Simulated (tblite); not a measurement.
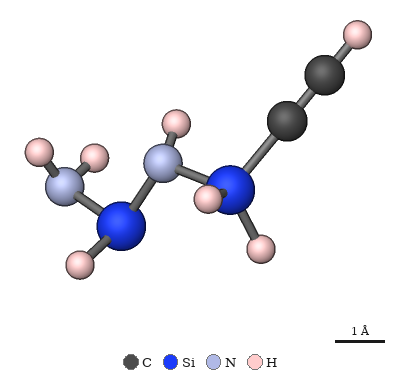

Starting structure of C$_{2}$H$_{7}$N$_{2}$Si$_{2}$ (multiplicity 2). The picture is a ball-and-stick view, seen from a free direction.

Computed with tblite 0.8.0, GFN2-xTB geometry optimisation, gas phase.

```xyz
13

C     3.4899    0.6353    0.0875
C     2.4986   -0.0294   -0.1383
Si    1.0113   -1.0398   -0.4559
N    -0.3653   -0.0237    0.0623
Si   -1.8734   -0.3242   -0.7969
N    -3.0221    0.9717   -0.2900
H     4.3438    1.2411    0.2701
H     1.1132   -2.2136    0.4289
H     0.9236   -1.4472   -1.8490
H    -0.0932    0.9830    0.1086
H    -2.5057   -1.5864   -0.3647
H    -2.9752    0.9619    0.7774
H    -2.5500    1.8718   -0.5803
```

### Where does the relaxation end?

The atom that moves furthest after the best rigid fit is H13 (1.32 Å). By element the largest moves are H 1.32 Å, N 0.42 Å, Si 0.29 Å, C 0.12 Å. Near-neighbour distances that change, for instance: Si5–N6 1.804 → 1.726 Å, Si3–N4 1.788 → 1.727 Å, N6–H12 1.068 → 1.013 Å, N6–H13 1.057 → 1.006 Å. Bond angles that change, for instance: Si5–N6–H12 104.2° → 118.3°, Si3–N4–Si5 114.9° → 128.5°, N6–Si5–H11 105.0° → 117.3°. Over 164 geometry steps the energy falls by 52.0 kJ/mol. Cost: 0.66 s on 1 thread of AMD EPYC 9R45 96-Core Processor, with other jobs on the host.

Step by step:

```json
{"step": "0", "E − E(0), kJ/mol": "0.00"}
{"step": "1", "E − E(0), kJ/mol": "-13.27"}
{"step": "2", "E − E(0), kJ/mol": "-16.77"}
{"step": "3", "E − E(0), kJ/mol": "-26.45"}
{"step": "4", "E − E(0), kJ/mol": "-28.58"}
{"step": "5", "E − E(0), kJ/mol": "-33.09"}
{"step": "6", "E − E(0), kJ/mol": "-35.37"}
{"step": "7", "E − E(0), kJ/mol": "-38.02"}
{"step": "8", "E − E(0), kJ/mol": "-39.04"}
{"step": "9", "E − E(0), kJ/mol": "-39.84"}
{"step": "10", "E − E(0), kJ/mol": "-40.70"}
{"step": "18", "E − E(0), kJ/mol": "-45.18"}
{"step": "26", "E − E(0), kJ/mol": "-45.82"}
{"step": "34", "E − E(0), kJ/mol": "-45.95"}
{"step": "42", "E − E(0), kJ/mol": "-46.08"}
{"step": "51", "E − E(0), kJ/mol": "-46.25"}
{"step": "59", "E − E(0), kJ/mol": "-46.58"}
{"step": "67", "E − E(0), kJ/mol": "-46.84"}
{"step": "75", "E − E(0), kJ/mol": "-47.18"}
{"step": "83", "E − E(0), kJ/mol": "-47.59"}
{"step": "91", "E − E(0), kJ/mol": "-47.97"}
{"step": "99", "E − E(0), kJ/mol": "-48.24"}
{"step": "107", "E − E(0), kJ/mol": "-48.43"}
{"step": "115", "E − E(0), kJ/mol": "-48.74"}
{"step": "123", "E − E(0), kJ/mol": "-50.51"}
{"step": "132", "E − E(0), kJ/mol": "-51.80"}
{"step": "140", "E − E(0), kJ/mol": "-51.90"}
{"step": "148", "E − E(0), kJ/mol": "-51.93"}
{"step": "156", "E − E(0), kJ/mol": "-51.97"}
{"step": "164", "E − E(0), kJ/mol": "-51.99"}
```

The structure at the end:

```xyz
13

C     3.5781    0.5573    0.1119
C     2.5812   -0.0835   -0.0855
Si    1.0378   -1.0520   -0.4116
N    -0.2562    0.0885   -0.3289
Si   -1.8753   -0.0697   -0.9293
N    -2.7753    1.1433   -0.0938
H     4.4531    1.1165    0.2851
H     0.8878   -2.0865    0.6244
H     1.0797   -1.6521   -1.7495
H    -0.0211    1.0088    0.0074
H    -2.2633   -1.4679   -0.7098
H    -2.7051    1.1834    0.9155
H    -3.7259    1.3145   -0.3761
```

The end point in the same view:

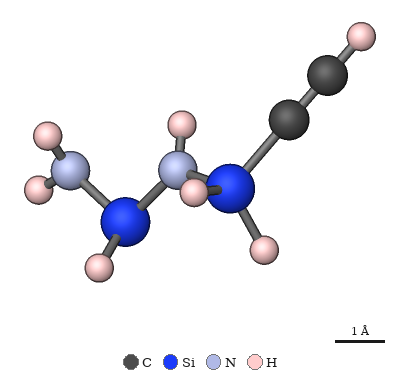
